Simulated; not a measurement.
## Single-point calculation, with input and output: GaNH₃ (charge +1)

- system: GaNH₃, charge +1
- method: SVWN5/def2-TZVPP, RKS

The geometry was optimised with PBE0/def2-SVP.

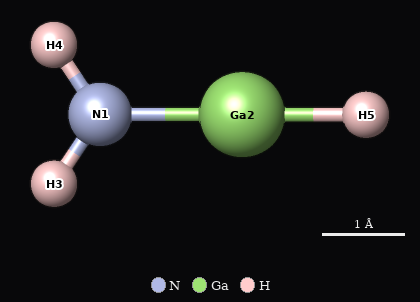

The structure (ball-and-stick view, seen on its broad side; atoms are numbered from 1 in the order of the input). Sticks mark near contacts.

Input file
```yaml
crystal:
  periodic: [false, false, false]
  atoms:
    - {symbol: "N", position_ang: [-0.283125, -0.731158, 0.017164]}
    - {symbol: Ga, position_ang: [0.376161, 0.880113, -0.039964]}
    - {symbol: H, position_ang: [-1.048766, -1.048268, -0.575250]}
    - {symbol: H, position_ang: [0.055589, -1.457455, 0.646494]}
    - {symbol: H, position_ang: [0.949942, 2.282968, -0.089945]}
basis:
  gaussian: {orbitals: def2-TZVPP}
total_charge: 1
hamiltonian: {xc: {name: SVWN5}}
```

Launched with:
```bash
dft run in.yaml --threads 1 --pin off --max-ram 3480MiB --events-out events.jsonl --progress --plain --runs-dir runs
```

Output
```
Functional definition: SVWN5
  name "SVWN5"
  exchange = slater_x
  correlation = vwn5_c
700 factors; their error is unknown
mean field evaluation 1: about -53789.1219 eV, gradient 1.2e2 eV
mean field evaluation 2: about -53638.2805 eV, gradient 2.0e2 eV
mean field evaluation 4: about -53814.6362 eV, gradient 1.5e1 eV
mean field evaluation 8: about -53815.1946 eV, gradient 2.5e-1 eV
mean field evaluation 16: about -53815.1824 eV, gradient 1.2e-5 eV
mean field -53815.18237074 eV, -1977.6714748838 hartree, gradient 1.2e-5 eV, S^2 0.000000; 0 other end points of the search recorded, 0 dependent functions left out
reference -53815.18240292 eV, -1977.6714760665 hartree; 20, 20 occupied and 101, 101 virtual orbitals, 700 factors
Total energy: -53815.18240292 eV, -1977.6714760665 hartree
```

Summary

- outcome: converged
- total energy: −1977.671476 hartree
- basis functions: 121
- SCF solution under orbital rotations: stable
- hardware: 1 thread of Arm Neoverse V1, 24 GiB of memory available, shared host
- wall time: 1.1 s
- peak memory: 0.11 GiB
